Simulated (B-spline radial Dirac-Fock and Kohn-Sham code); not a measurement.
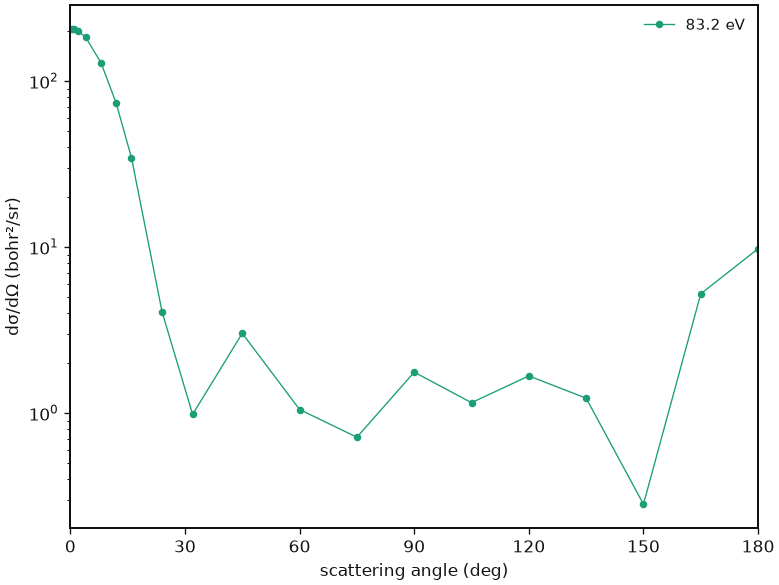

Differential cross section for elastic electron scattering against angle at 83.2 eV, computed at the marked angles. It refers to the thorium atom. Method: Dirac partial waves in the static Dirac–Fock field with Furness–McCarthy exchange, no polarisation or absorption (computed with a radial B-spline solver).

What does this calculation give for the integrated and first transport cross sections at 83.2 eV, and for the share scattered backwards?

45.8 and 20.0 bohr²; 22 % goes into the backward hemisphere.
